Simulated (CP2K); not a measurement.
# Isocyanoethylene: bond lengths and angles

Isocyanoethylene (C₃H₃N), its geometry optimised with PBE in CP2K. Hydrogen atoms carry no label.

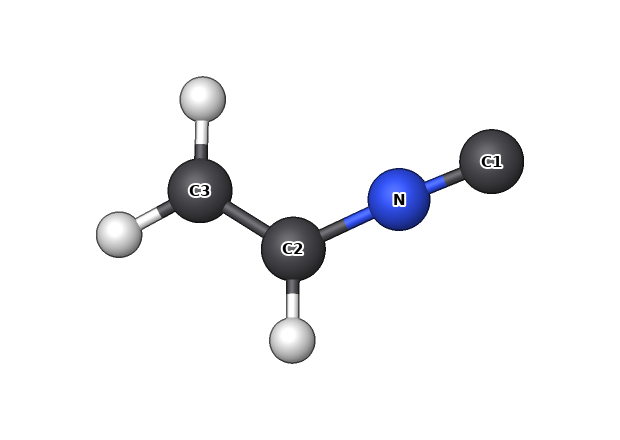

All atoms other than hydrogen lie in one plane, to within 0.01 Å. Among the bonds without hydrogen the shortest is a C–N bond with 1.186 Å, the longest an N–C bond with 1.381 Å.

| bond | length (Å) |
| --- | --- |
| C1–N | 1.186 |
| N–C2 | 1.381 |
| C2–C3 | 1.338 |

| angle | degrees |
| --- | --- |
| C1–N–C2 | 177.0 |
| N–C2–C3 | 123.2 |

Run time: 3 min on 2 threads of Arm Neoverse V2, shared host (CP2K, relaxation, PBE, C3H3N, 7 atoms, basis TZV2P-MOLOPT).
